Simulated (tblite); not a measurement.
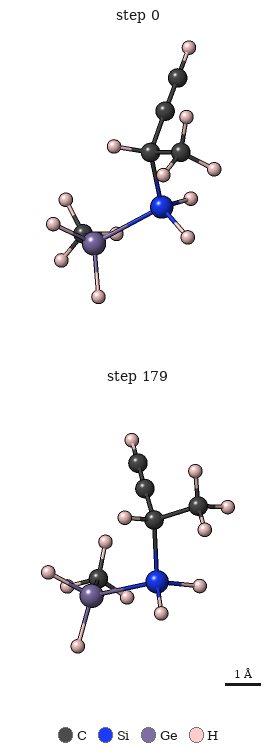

The structure of C₅H₁₂GeSi before (top) and after (bottom) a relaxation, at one scale.

The picture is a ball-and-stick view, seen from a free direction.

Theory: tblite 0.8.0, GFN2-xTB geometry optimisation, gas phase. 

Describe what moved and what it gained.

Answer. The energy falls by 49.1 kJ/mol in 179 geometry steps. An H atom moves most after the best rigid fit: 1.96 Å. Largest moves by element: H 1.96 Å, C 1.38 Å, Si 0.68 Å, Ge 0.30 Å. Among the contacts that change: C–Si 1.842 → 1.920 Å, Ge–H 1.570 → 1.514 Å, C–H 1.087 → 1.049 Å, C–H 1.118 → 1.087 Å. Among the angles between lasting bonds that change: H–Ge–H 109.9° → 101.9°, Si–C–H 114.7° → 108.7°, C–C–C 104.8° → 110.7°. Among other motions, groups turn about C–Si by about 55°, C–Ge by about 25°, C–C by about 20°. Cost: 1.6 s on 1 thread of Arm Neoverse V1, with other jobs on the host.
